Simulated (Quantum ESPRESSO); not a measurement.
# Band structure of SnSe

A single layer of SnSe with a rectangular cell, 2.7 Å from its lowest to its highest nuclei, a = 4.381 Å and b = 4.296 Å in the plane. The bands below were computed with PBE in Quantum ESPRESSO (a plane-wave cutoff of 1415 eV). Dots are the computed points. Zero is the top of the valence band.

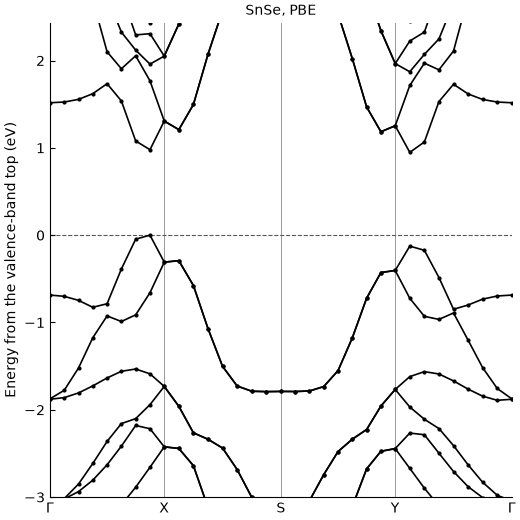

Along this path the valence-band top lies between X and Γ (about 12 % of the way from X) and the conduction-band bottom between Y and Γ (about 12 % of the way from Y). The gap between them is 0.95 eV and indirect; the smallest vertical gap is 0.98 eV, between X and Γ (about 12 % of the way from X). PBE as a rule gives too small a gap, so the measured one is probably larger. Spin–orbit coupling is left out.

Measured cost of this study's runs, whether or not they are used above (Quantum ESPRESSO's pw.x, PBE, SnSe, 4 atoms, cutoff 104 Ry), all on 8 MPI ranks of Arm Neoverse V1, shared host:

| run | k-mesh | wall time |
| --- | --- | --- |
| SCF | 8×8×1 | 4.6 min |
| bands at fixed density | – | 59 s |

Each time is that of one step. Some steps read the files of earlier runs, which need not all be listed here.

[This study's Quantum ESPRESSO runs used version 7.5.]
